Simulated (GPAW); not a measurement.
## 2H-TaSe2 monolayer in an electric field

How does 2H-TaSe2 monolayer screen a perpendicular field?

Calculated with GPAW 26.7.0; GPAW, PAW setups; layer in a repeated cell with vacuum, relaxation of atoms and in-plane cell, in the first sound run; inputs show where later runs differ.

## (1) The structure

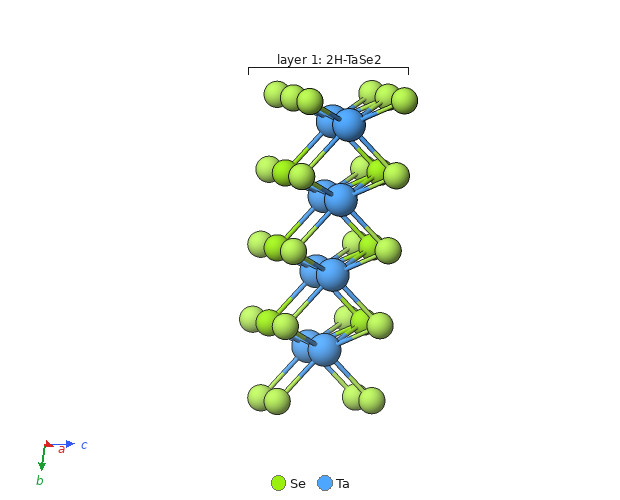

Start, viewed from the side, with the c axis across the page; selenium green, tantalum blue. 1×3×1 cells are drawn. Some periodic images of atoms are drawn too.

The cell holds 3 atoms: 2 Se and 1 Ta. Its edges and angles: a = 3.470 Å, b = 3.470 Å, c = 19.768 Å, α = 90.0°, β = 90.0°, γ = 120.0°. Vacuum lies along c.

## (2) Relaxing the atoms

Forces are removed first; all later runs use this geometry.

run.py reads:

```python
import json
import numpy as np
from ase import Atoms
from ase.filters import FrechetCellFilter
from ase.optimize import BFGS
from gpaw import GPAW, PW

slab = Atoms(
    ['Se', 'Ta', 'Se'],
    positions=[
        [-0.00000, 2.00341, 8.00000],
        [0.00000, 0.00000, 9.88384],
        [-0.00000, 2.00341, 11.76769]],
    cell=[[3.47, 0.0, 0.0], [-1.735, 3.00511, 0.0], [0.0, 0.0, 19.7677]],
    pbc=[True, True, True])

slab.calc = GPAW(mode=PW(600), xc='PBE', kpts={'size': (9, 9, 1), 'gamma': True},
                 occupations={'name': 'fermi-dirac', 'width': 0.05}, nbands='160%',
                 convergence={'density': 1e-05}, maxiter=200,
                 symmetry={'tolerance': 1e-3}, txt='slab.txt')
result = {}
# The in-plane cell is free; stress needs a cell that repeats along all three vectors
path = []
opt = BFGS(FrechetCellFilter(slab, mask=[1, 1, 0, 0, 0, 1]), maxstep=0.2)
opt.attach(lambda: path.append((slab.get_potential_energy(), slab.positions.tolist(), slab.get_forces().tolist())))
result['relaxed'] = bool(opt.run(fmax=0.02, steps=45))
result['path'] = path
result['cell'] = slab.cell.tolist()
print('in-plane lattice', slab.cell.cellpar().round(4)[[0, 1, 5]])
energy = slab.get_potential_energy()
fermi = slab.calc.get_fermi_level()
v = slab.calc.get_electrostatic_potential().mean((0, 1)) - fermi
n = slab.calc.get_pseudo_density().mean((0, 1))
L = slab.cell[2, 2]
z = np.arange(len(v)) * L / len(v)
low, high = slab.positions[:, 2].min(), slab.positions[:, 2].max()
below, above = np.interp([low - 5.8, high + 5.8], z, v)
slopes = [np.interp(x, z, np.gradient(v, z)) for x in (low - 5.8, high + 5.8)]
eps = np.array([[slab.calc.get_eigenvalues(k, s) for k in range(len(slab.calc.get_ibz_k_points()))]
                for s in range(slab.calc.get_number_of_spins())]) - fermi
top, bottom = eps[eps < 0].max(), eps[eps > 0].min()
dipole = slab.get_dipole_moment()[2]
print(f'energy {energy:.4f} eV, Fermi level {fermi:.4f} eV, dipole {dipole:.5f} e A')
print(f'potential 5.8 A off the faces, from the Fermi level: lower {below:.4f} eV, upper {above:.4f} eV')
print(f'slope of the potential there: lower {slopes[0]:.5f}, upper {slopes[1]:.5f} eV/A')
print(f'nearest levels on the mesh: {top:.4f} and {bottom:.4f} eV')
print('magnetic moment', round(slab.get_magnetic_moment(), 3))
result.update(energy=energy, fermi=fermi, dipole=dipole, below=below, above=above, slopes=slopes, edges=[top, bottom],
              z=z.tolist(), v=v.tolist(), n=n.tolist(), positions=slab.positions.tolist(),
              forces=slab.get_forces(apply_constraint=False).tolist(), moments=slab.get_magnetic_moments().tolist())
json.dump(result, open('result.json', 'w'))
```

Launch:

```sh
$ OMP_NUM_THREADS=1 OPENBLAS_NUM_THREADS=1 python run.py
```

The program printed:

```text
Step          Energy          fmax
BFGS:    0      -18.765240        2.434741
BFGS:    1      -18.939627        2.080755
BFGS:    2      -19.237842        0.967736
BFGS:    3      -19.288279        0.343509
BFGS:    4      -19.295264        0.360227
BFGS:    5      -19.310621        0.250323
BFGS:    6      -19.315033        0.102723
BFGS:    7      -19.316066        0.018390
in-plane lattice [  3.4746   3.4746 120.    ]
energy -19.3047 eV, Fermi level -1.3464 eV, dipole -0.00001 e A
potential 5.8 A off the faces, from the Fermi level: lower 5.3921 eV, upper 5.3927 eV
slope of the potential there: lower -0.00014, upper -0.00012 eV/A
nearest levels on the mesh: -0.0024 and 0.0181 eV
magnetic moment 0.0
```

It took 1.8 min on 1 thread of AMD EPYC 9B14 (Zen 4), shared host; peak memory 0.32 GiB.

This step gave:

```yaml
dipole_along_the_normal: -1.45e-5 e·Å
levels_nearest_the_fermi_level_on_the_mesh: -0.002438, 0.01811 eV from the Fermi level
```

Electrostatic potential energy of an electron (without an applied field's), less the Fermi level, planar mean against z:

| z (Å) | electrostatic potential energy of an electron (without an applied field's), less the Fermi level, planar mean (eV) |
| --- | --- |
| 0 | 5.39 |
| 1 | 5.39 |
| 2 | 5.39 |
| 3 | 5.39 |
| 4 | 5.39 |
| 5 | 5.39 |
| 6 | 5.33 |
| 7 | 4.09 |
| 8 | -13.9 |
| 9 | -4.82 |
| 10 | -18.1 |
| 11 | -6.33 |
| 12 | -6.42 |
| 13 | 4.75 |
| 14 | 5.36 |
| 15 | 5.39 |
| 16 | 5.39 |
| 17 | 5.39 |
| 18 | 5.39 |
| 19 | 5.39 |

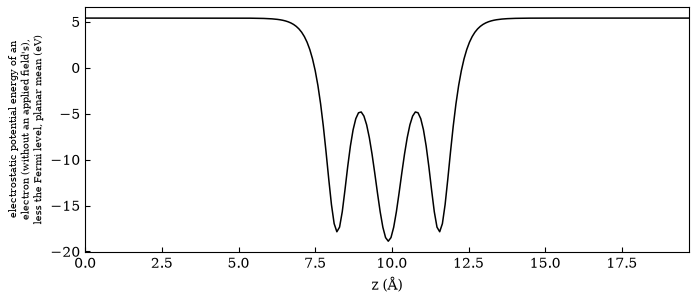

Electrostatic potential energy of an electron (without an applied field's), less the Fermi level, planar mean against z.

The pseudo valence density, planar mean oscillates, so the rows of the table below give means over windows of 2 Å about each position, cut where the curve ends. Its maxima inside the range that stand out by 2 % of the span (Å: e/Å³): 7.8: 0.346, 8.6: 0.432, 9.9: 1.12, 11.1: 0.432, 12.0: 0.346. Its minima: 8.1: 0.217, 9.0: 0.396, 10.8: 0.396, 11.6: 0.217.

Pseudo valence density, planar mean against z; means over each step:

| z (Å) | pseudo valence density, planar mean (e/Å³) |
| --- | --- |
| 4 | 2.7e-5 |
| 6 | 0.0113 |
| 8 | 0.282 |
| 10 | 0.657 |
| 12 | 0.240 |
| 14 | 0.00564 |
| 16 | 1.3e-5 |

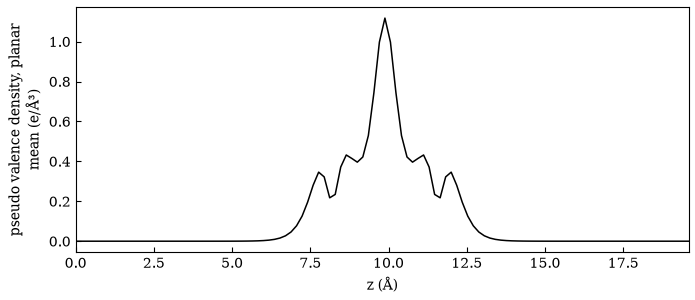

Pseudo valence density, planar mean, plotted against z.

The relaxation lowered the energy of the cell by 0.556 eV (energies extrapolated to zero smearing; the optimiser's log prints free energies). The largest force left on a free atom is 0.018 eV/Å.

## (3) Plane waves, PBE

The work function is the vacuum plateau of the electrostatic potential less the Fermi level; a dipole layer lets the two faces have plateaus of their own.

This step: GPAW, PAW setups; slab in vacuum (GPAW 26.7.0).

The cell differs from the one that the last finished run ended in (c 19.768 → 19.348 Å).

run.py, as its differences from that of step 2:

```diff
@@ -3,4 +3,2 @@
 from ase import Atoms
-from ase.filters import FrechetCellFilter
-from ase.optimize import BFGS
 from gpaw import GPAW, PW
@@ -10,21 +8,14 @@
     positions=[
-        [-0.00000, 2.00341, 8.00000],
-        [0.00000, 0.00000, 9.88384],
-        [-0.00000, 2.00341, 11.76769]],
-    cell=[[3.47, 0.0, 0.0], [-1.735, 3.00511, 0.0], [0.0, 0.0, 19.7677]],
-    pbc=[True, True, True])
+        [0.00000, 2.00608, 8.00000],
+        [-0.00000, -0.00000, 9.67415],
+        [0.00000, 2.00608, 11.34832]],
+    cell=[[3.47462, -0.0, 0.0], [-1.73731, 3.00911, 0.0], [0.0, 0.0, 19.3483]],
+    pbc=[True, True, False])
 
-slab.calc = GPAW(mode=PW(600), xc='PBE', kpts={'size': (9, 9, 1), 'gamma': True},
+slab.calc = GPAW(mode=PW(400), xc='PBE', kpts={'size': (9, 9, 1), 'gamma': True},
                  occupations={'name': 'fermi-dirac', 'width': 0.05}, nbands='160%',
                  convergence={'density': 1e-05}, maxiter=200,
+                 poissonsolver={'dipolelayer': 'xy'},
                  symmetry={'tolerance': 1e-3}, txt='slab.txt')
 result = {}
-# The in-plane cell is free; stress needs a cell that repeats along all three vectors
-path = []
-opt = BFGS(FrechetCellFilter(slab, mask=[1, 1, 0, 0, 0, 1]), maxstep=0.2)
-opt.attach(lambda: path.append((slab.get_potential_energy(), slab.positions.tolist(), slab.get_forces().tolist())))
-result['relaxed'] = bool(opt.run(fmax=0.02, steps=45))
-result['path'] = path
-result['cell'] = slab.cell.tolist()
-print('in-plane lattice', slab.cell.cellpar().round(4)[[0, 1, 5]])
 energy = slab.get_potential_energy()
```

The program printed:

```text
energy -19.2770 eV, Fermi level -1.2596 eV, dipole 0.00028 e A
potential 5.8 A off the faces, from the Fermi level: lower 5.3949 eV, upper 5.3923 eV
slope of the potential there: lower -0.00001, upper 0.00001 eV/A
nearest levels on the mesh: -0.0024 and 0.0181 eV
magnetic moment 0.0
```

Wall time 15 s (1 thread); peak memory 0.19 GiB.

Numbers from this step:

```
dipole along the normal                    : 2.76e-4 e·Å
levels nearest the Fermi level on the mesh : -0.002441, 0.01806 eV from the Fermi level
upper work function                        : 5.392 eV
lower work function                        : 5.395 eV
```

Table of electrostatic potential energy of an electron (without an applied field's), less the Fermi level, planar mean by z:

| z (Å) | electrostatic potential energy of an electron (without an applied field's), less the Fermi level, planar mean (eV) |
| --- | --- |
| 0 | 5.39 |
| 2 | 5.39 |
| 4 | 5.39 |
| 6 | 5.28 |
| 8 | -17.6 |
| 10 | -14.3 |
| 12 | -1.39 |
| 14 | 5.38 |
| 16 | 5.39 |
| 18 | 5.39 |

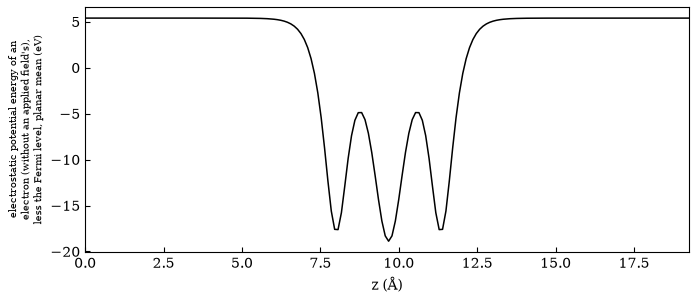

Electrostatic potential energy of an electron (without an applied field's), less the Fermi level, planar mean against z.

The pseudo valence density, planar mean oscillates, so the rows of the table below give means over windows of 2 Å about each position, cut where the curve ends. Its maxima inside the range that stand out by 2 % of the span (Å: e/Å³): 7.5: 0.338, 8.4: 0.425, 9.7: 1.12, 11.0: 0.425, 11.8: 0.338. Its minima: 8.0: 0.202, 8.8: 0.396, 10.5: 0.396, 11.4: 0.202.

Table of pseudo valence density, planar mean by z; means over each step:

| z (Å) | pseudo valence density, planar mean (e/Å³) |
| --- | --- |
| 4 | 5.2e-5 |
| 6 | 0.0216 |
| 8 | 0.316 |
| 10 | 0.656 |
| 12 | 0.199 |
| 14 | 0.00306 |
| 16 | 7.5e-6 |

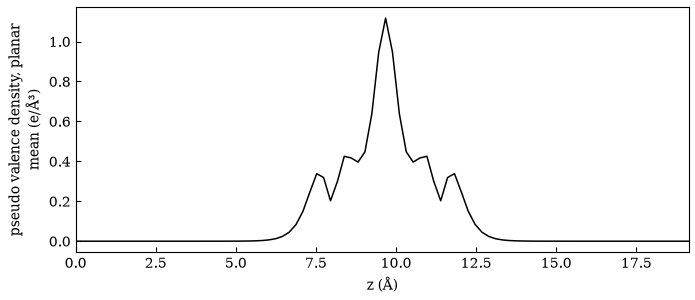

Pseudo valence density, planar mean, plotted against z.

The potential is flat to 1.3e-5 eV/Å where it is read, so the vacuum is wide enough.

## (4) In a field

A uniform field along the normal polarises the slab; the atoms stay fixed, so this is the electronic response alone.

run.py, as its differences from that of step 3:

```diff
@@ -4,2 +4,3 @@
 from gpaw import GPAW, PW
+from gpaw.external import ConstantElectricField
 
@@ -18,2 +19,3 @@
                  poissonsolver={'dipolelayer': 'xy'},
+                 external=ConstantElectricField(-0.2, [0, 0, 1]),
                  symmetry={'tolerance': 1e-3}, txt='slab.txt')
```

The program printed:

```text
energy -19.2835 eV, Fermi level -1.2612 eV, dipole -0.06440 e A
potential 5.8 A off the faces, from the Fermi level: lower 4.8387 eV, upper 5.9533 eV
slope of the potential there: lower -0.00001, upper 0.00002 eV/A
nearest levels on the mesh: -0.0025 and 0.0181 eV
magnetic moment 0.0
```

The job ended after 50 s (1 thread; peak memory 0.26 GiB).

This step gave:

| Property | Result |
| --- | --- |
| dipole along the normal | -0.06440 e·Å |
| levels nearest the Fermi level on the mesh | -0.002499, 0.01805 eV from the Fermi level |
| potential below the slab, the applied field's own ramp left out | 4.839 eV from the Fermi level |
| potential above the slab, the applied field's own ramp left out | 5.953 eV from the Fermi level |

Electrostatic potential energy of an electron (without an applied field's), less the Fermi level, planar mean against z:

| z (Å) | electrostatic potential energy of an electron (without an applied field's), less the Fermi level, planar mean (eV) |
| --- | --- |
| 0 | 5.40 |
| 1 | 4.84 |
| 2 | 4.84 |
| 3 | 4.84 |
| 4 | 4.84 |
| 5 | 4.83 |
| 6 | 4.73 |
| 7 | 2.47 |
| 8 | -17.9 |
| 9 | -6.86 |
| 10 | -14.2 |
| 11 | -10.6 |
| 12 | -0.953 |
| 13 | 5.59 |
| 14 | 5.93 |
| 15 | 5.95 |
| 16 | 5.95 |
| 17 | 5.95 |
| 18 | 5.95 |
| 19 | 5.88 |

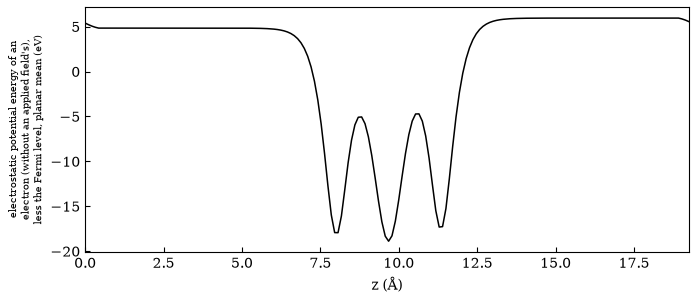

Electrostatic potential energy of an electron (without an applied field's), less the Fermi level, planar mean against z.

The dipole is now -0.0644 e Å, against 2.8e-4 in the run without a field.

## (5) Field on

run.py, as its differences from that of step 4:

```diff
@@ -19,3 +19,3 @@
                  poissonsolver={'dipolelayer': 'xy'},
-                 external=ConstantElectricField(-0.2, [0, 0, 1]),
+                 external=ConstantElectricField(-0.1, [0, 0, 1]),
                  symmetry={'tolerance': 1e-3}, txt='slab.txt')
```

The program printed:

```text
energy -19.2787 eV, Fermi level -1.2600 eV, dipole -0.03220 e A
potential 5.8 A off the faces, from the Fermi level: lower 5.1156 eV, upper 5.6728 eV
slope of the potential there: lower -0.00001, upper 0.00002 eV/A
nearest levels on the mesh: -0.0025 and 0.0181 eV
magnetic moment 0.0
```

Run time: 50 s. Hardware: 1 thread; peak memory 0.26 GiB.

Numbers from this step:

```
dipole along the normal                                         : -0.03220 e·Å
levels nearest the Fermi level on the mesh                      : -0.002456, 0.01806 eV from the Fermi level
potential below the slab, the applied field's own ramp left out : 5.116 eV from the Fermi level
potential above the slab, the applied field's own ramp left out : 5.673 eV from the Fermi level
```

Table of electrostatic potential energy of an electron (without an applied field's), less the Fermi level, planar mean by z:

| z (Å) | electrostatic potential energy of an electron (without an applied field's), less the Fermi level, planar mean (eV) |
| --- | --- |
| 0 | 5.39 |
| 1 | 5.12 |
| 2 | 5.12 |
| 3 | 5.12 |
| 4 | 5.12 |
| 5 | 5.11 |
| 6 | 5.00 |
| 7 | 2.71 |
| 8 | -17.8 |
| 9 | -6.80 |
| 10 | -14.2 |
| 11 | -10.7 |
| 12 | -1.17 |
| 13 | 5.33 |
| 14 | 5.65 |
| 15 | 5.67 |
| 16 | 5.67 |
| 17 | 5.67 |
| 18 | 5.67 |
| 19 | 5.64 |

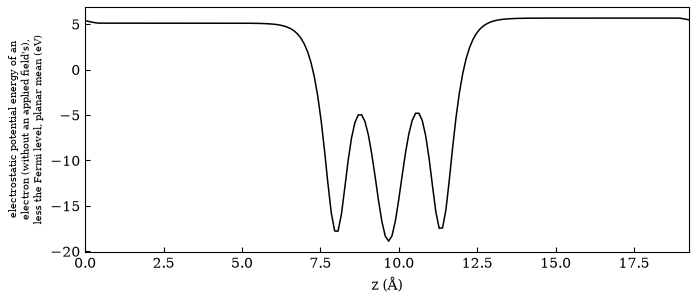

Electrostatic potential energy of an electron (without an applied field's), less the Fermi level, planar mean, plotted against z.

The dipole is now -0.0322 e Å, against 2.8e-4 in the run without a field.

## (6) In a field

run.py, as its differences from that of step 5:

```diff
@@ -19,3 +19,3 @@
                  poissonsolver={'dipolelayer': 'xy'},
-                 external=ConstantElectricField(-0.1, [0, 0, 1]),
+                 external=ConstantElectricField(-0.05, [0, 0, 1]),
                  symmetry={'tolerance': 1e-3}, txt='slab.txt')
```

The program printed:

```text
energy -19.2775 eV, Fermi level -1.2597 eV, dipole -0.01610 e A
potential 5.8 A off the faces, from the Fermi level: lower 5.2544 eV, upper 5.5331 eV
slope of the potential there: lower -0.00001, upper 0.00001 eV/A
nearest levels on the mesh: -0.0024 and 0.0181 eV
magnetic moment 0.0
```

It took 54 s on 1 thread; peak memory 0.26 GiB.

## (7) In a field

run.py, as its differences from that of step 6:

```diff
@@ -19,3 +19,3 @@
                  poissonsolver={'dipolelayer': 'xy'},
-                 external=ConstantElectricField(-0.05, [0, 0, 1]),
+                 external=ConstantElectricField(0.05, [0, 0, 1]),
                  symmetry={'tolerance': 1e-3}, txt='slab.txt')
```

The program printed:

```text
energy -19.2775 eV, Fermi level -1.2597 eV, dipole 0.01610 e A
potential 5.8 A off the faces, from the Fermi level: lower 5.5330 eV, upper 5.2545 eV
slope of the potential there: lower -0.00001, upper 0.00001 eV/A
nearest levels on the mesh: -0.0024 and 0.0181 eV
magnetic moment 0.0
```

The job ended after 50 s (1 thread; peak memory 0.26 GiB).

## (8) In a field

run.py, as its differences from that of step 7:

```diff
@@ -19,3 +19,3 @@
                  poissonsolver={'dipolelayer': 'xy'},
-                 external=ConstantElectricField(0.05, [0, 0, 1]),
+                 external=ConstantElectricField(0.1, [0, 0, 1]),
                  symmetry={'tolerance': 1e-3}, txt='slab.txt')
```

The program printed:

```text
energy -19.2787 eV, Fermi level -1.2600 eV, dipole 0.03219 e A
potential 5.8 A off the faces, from the Fermi level: lower 5.6728 eV, upper 5.1156 eV
slope of the potential there: lower -0.00002, upper 0.00001 eV/A
nearest levels on the mesh: -0.0025 and 0.0181 eV
magnetic moment 0.0
```

Run time: 50 s. Hardware: 1 thread; peak memory 0.26 GiB.

Table of electrostatic potential energy of an electron (without an applied field's), less the Fermi level, planar mean by z:

| z (Å) | electrostatic potential energy of an electron (without an applied field's), less the Fermi level, planar mean (eV) |
| --- | --- |
| 0 | 5.39 |
| 1 | 5.67 |
| 2 | 5.67 |
| 3 | 5.67 |
| 4 | 5.67 |
| 5 | 5.67 |
| 6 | 5.55 |
| 7 | 3.20 |
| 8 | -17.4 |
| 9 | -6.67 |
| 10 | -14.3 |
| 11 | -11.0 |
| 12 | -1.61 |
| 13 | 4.79 |
| 14 | 5.10 |
| 15 | 5.11 |
| 16 | 5.12 |
| 17 | 5.12 |
| 18 | 5.12 |
| 19 | 5.15 |

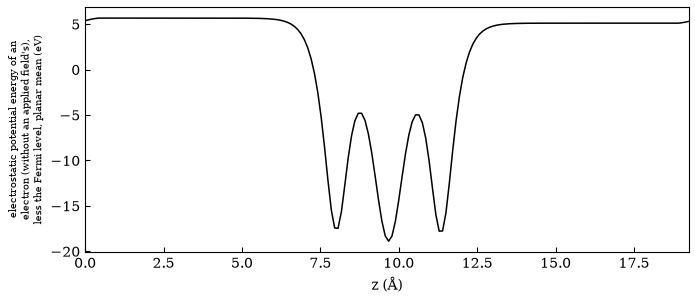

Electrostatic potential energy of an electron (without an applied field's), less the Fermi level, planar mean against z.

The dipole is now 0.0322 e Å, against 2.8e-4 in the run without a field.

## (9) Field on

run.py, as its differences from that of step 8:

```diff
@@ -19,3 +19,3 @@
                  poissonsolver={'dipolelayer': 'xy'},
-                 external=ConstantElectricField(0.1, [0, 0, 1]),
+                 external=ConstantElectricField(0.2, [0, 0, 1]),
                  symmetry={'tolerance': 1e-3}, txt='slab.txt')
```

The program printed:

```text
energy -19.2835 eV, Fermi level -1.2612 eV, dipole 0.06440 e A
potential 5.8 A off the faces, from the Fermi level: lower 5.9533 eV, upper 4.8388 eV
slope of the potential there: lower -0.00002, upper 0.00001 eV/A
nearest levels on the mesh: -0.0025 and 0.0181 eV
magnetic moment 0.0
```

Run time: 51 s. Hardware: 1 thread; peak memory 0.26 GiB.

The dipole is now 0.0644 e Å, against 2.8e-4 in the run without a field.

## (10) Field on

run.py, as its differences from that of step 9:

```diff
@@ -19,3 +19,3 @@
                  poissonsolver={'dipolelayer': 'xy'},
-                 external=ConstantElectricField(0.2, [0, 0, 1]),
+                 external=ConstantElectricField(0.3, [0, 0, 1]),
                  symmetry={'tolerance': 1e-3}, txt='slab.txt')
```

The program printed:

```text
energy -19.2915 eV, Fermi level -1.2632 eV, dipole 0.09662 e A
potential 5.8 A off the faces, from the Fermi level: lower 6.2352 eV, upper 4.5630 eV
slope of the potential there: lower -0.00002, upper 0.00001 eV/A
nearest levels on the mesh: -0.0026 and 0.0180 eV
magnetic moment 0.0
```

Wall time 51 s (1 thread); peak memory 0.26 GiB.

The dipole is now 0.0966 e Å, against 2.8e-4 in the run without a field.

## (11) The series

The members are put on one axis.

This step: induced dipole against applied field (GPAW 26.7.0).

Table of dipole along the normal by field:

| field (V/Å) | dipole along the normal (e·Å) |
| --- | --- |
| -0.200 | -0.0644 |
| -0.100 | -0.0322 |
| -0.050 | -0.0161 |
| 0.000 | 2.8e-4 |
| 0.050 | 0.0161 |
| 0.100 | 0.0322 |
| 0.200 | 0.0644 |
| 0.300 | 0.0966 |

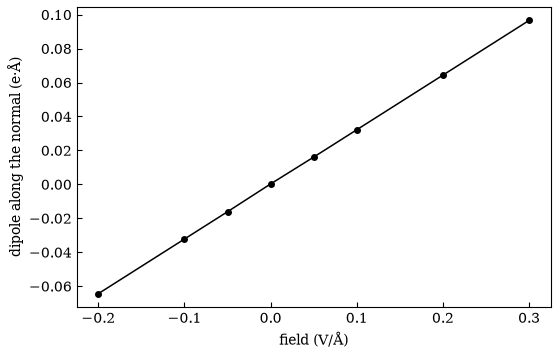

Dipole along the normal, plotted against field.

## (12) Outcome

- work function, both faces: 5.39 eV
- dipole along the normal: 2.8e-4 e Å, near the numerical noise
- induced dipole per field: 0.322 e Å per V/Å
- out-of-plane polarisability per area, α/(ε0 A): 5.57 Å

In words: The field induces 0.322 e Å per V/Å, a polarisable thickness α/(ε0 A) of 5.57 Å beside 3.35 Å between the outermost nuclei. A perfect conductor would give the distance between its two image planes; a dielectric of thickness t gives t(1 - 1/ε). The induced dipole is linear in the field over this range. The small printed dipole stands for a step of -4.8 meV from the lower to the upper face, and the probes find -2.5 meV; values this small are near the numerical noise of both. The cell holds an odd number of electrons, so without spin polarisation it must come out metallic and without a moment, whatever its true state. The layer's cell and atoms come from the relaxation; spin-orbit coupling and temperature are left out.

[Logs are printed without paths, hosts, clocks, repeated set-up lines and the standing remarks that a program may print on its own settings, such as how far it seeks lower states.]

[Hosts, paths, dates, database ids (printed as entryN), source tags and the programs' standing remarks are cut or masked in the printed files.]
